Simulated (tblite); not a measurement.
## Energy and gradient calculation, with input and output: HfN₂H₄ClF

System: HfN₂H₄ClF.
Method: GFN2-xTB, U-SCC (tblite 0.8.0).

A bond length was changed on purpose from its optimised value.

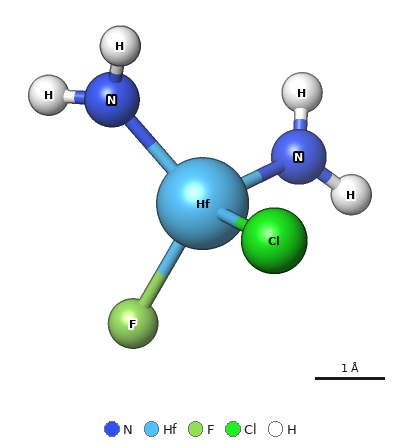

*The input geometry (ball-and-stick view, seen at a tilt). Sticks mark near contacts.*

The input (script.py):
```python
"""GFN2-xTB energy and gradient"""
import json
import numpy as np
from tblite.interface import Calculator
from tblite.interface import symbols_to_numbers

symbols = list(map(str, np.loadtxt("geom.xyz", skiprows=2, usecols=0, dtype=str, ndmin=1)))
numbers = np.array(symbols_to_numbers(symbols))
positions = np.loadtxt("geom.xyz", skiprows=2, usecols=(1, 2, 3), ndmin=2) / 0.52917721

calc = Calculator("GFN2-xTB", numbers, positions, charge=0, uhf=0)
calc.set("accuracy", 0.1)
calc.add("spin-polarization", 1.0)
sp = calc.singlepoint()

print(f"Total energy: {sp.get('energy') * 27.211386:.8f} eV")
eps = np.atleast_2d(sp.get("orbital-energies")) * 27.211386
occ = np.atleast_2d(sp.get("orbital-occupations"))
filled = occ.sum(axis=0) if eps.shape[0] == 1 else occ[0]
homo = np.nonzero(filled > 0.5)[0].max()
print(f"HOMO {eps[0, homo]:.4f} eV")
if homo + 1 < eps.shape[1]:
    print(f"LUMO {eps[0, homo + 1]:.4f} eV, gap {eps[0, homo + 1] - eps[0, homo]:.4f} eV")
mu = sp.get("dipole") * 2.541746
print(f"dipole: {np.linalg.norm(mu):.4f} D, components " + " ".join(f"{c:.4f}" for c in mu))
q = sp.get("charges")
g = sp.get("gradient")
print("atom     charge      dE/dx        dE/dy        dE/dz   (Eh/bohr)")
for i, s in enumerate(symbols):
    print(f"{s:<2}{i + 1:<3} {q[i]:9.4f} {g[i, 0]:12.7f} {g[i, 1]:12.7f} {g[i, 2]:12.7f}")
print(f"gradient norm {np.linalg.norm(g):.6f} Eh/bohr")
out = {k: np.asarray(sp.get(k)).tolist() for k in ("energy", "gradient", "charges", "dipole", "orbital-energies", "orbital-occupations")}
out.update(symbols=symbols, positions=(positions * 0.529177210903).tolist())
json.dump(out, open("results.json", "w"))
```

File geom.xyz:
```
9

N      0.970321     1.471883    -0.008388
Hf    -0.400479     0.046683    -0.400288
N     -0.588579    -1.026617     1.301512
F      0.325400    -1.271100    -2.001200
Cl    -2.492579     1.022583    -0.945388
H      1.934521     1.471783    -0.311788
H      0.774821     2.351083     0.451712
H     -0.128079    -0.832317     2.178612
H     -1.152779    -1.859017     1.405712
```

Run on 1 thread of AMD EPYC (Zen 3), 189 GiB of memory available, shared host.

Command:
```bash
python script.py
```

Log:
```
------------------------------------------------------------
  cycle        total energy    energy error   density error
------------------------------------------------------------
      1     -18.00506041261  -1.8097982E+01   2.2665732E-01
      2     -14.15681789154   3.8482425E+00   4.6779431E-01
      3     -18.54620217695  -4.3893843E+00   1.5707520E-01
      4     -18.58970333472  -4.3501158E-02   1.3848428E-01
      5     -18.64845366953  -5.8750335E-02   1.0733512E-01
      6     -18.72124354427  -7.2789875E-02   6.3684466E-02
      7     -18.70893463296   1.2308911E-02   6.9613504E-02
      8     -18.71806479172  -9.1301588E-03   6.3425099E-02
      9     -18.76811859360  -5.0053802E-02   1.3472802E-02
     10     -18.76973549031  -1.6168967E-03   3.4920361E-03
     11     -18.76958763598   1.4785433E-04   4.0345476E-03
     12     -18.76976074177  -1.7310579E-04   1.8728715E-03
     13     -18.76979336466  -3.2622899E-05   9.4511006E-04
     14     -18.76979699430  -3.6296333E-06   3.9449887E-04
     15     -18.76979692416   7.0135862E-08   1.4399182E-04
     16     -18.76979695640  -3.2241200E-08   1.2809757E-04
     17     -18.76979708539  -1.2898273E-07   7.5426716E-05
     18     -18.76979714192  -5.6537338E-08   3.2228852E-05
     19     -18.76979715269  -1.0765120E-08   5.8533963E-06
     20     -18.76979715206   6.3318240E-10   1.0493907E-05
     21     -18.76979715275  -6.9176664E-10   5.9309109E-06
     22     -18.76979715313  -3.7877967E-10   1.1008407E-06
------------------------------------------------------------

 total:                                   0.060 sec
Total energy: -510.75219548 eV
HOMO -10.5458 eV
LUMO -7.6432 eV, gap 2.9027 eV
dipole: 4.4763 D, components 2.0190 0.9769 3.8738
atom     charge      dE/dx        dE/dy        dE/dz   (Eh/bohr)
N 1     -0.5044    0.0052002    0.0034353    0.0046459
Hf2      1.0934   -0.0024237    0.0134899    0.0202134
N 3     -0.5035    0.0012829   -0.0048905    0.0090237
F 4     -0.4693    0.0133472   -0.0211007   -0.0240493
Cl5     -0.3696   -0.0117479    0.0072673   -0.0007599
H 6      0.1887   -0.0056270    0.0000895    0.0004168
H 7      0.1868   -0.0003026   -0.0048529   -0.0025195
H 8      0.1870   -0.0024998    0.0004923   -0.0048816
H 9      0.1908    0.0027706    0.0060697   -0.0020895
gradient norm 0.047938 Eh/bohr
```

Key numbers:

| quantity | value |
| --- | --- |
| outcome | converged |
| total energy | −18.769797 hartree |
| basis functions | 34 |
| largest force | 1.783 eV/Å |
| HOMO | −10.55 eV |
| LUMO | −7.64 eV |
| dipole moment | 4.48 D |
| wall time | 0.52 s |
| peak memory | 0.066 GiB |
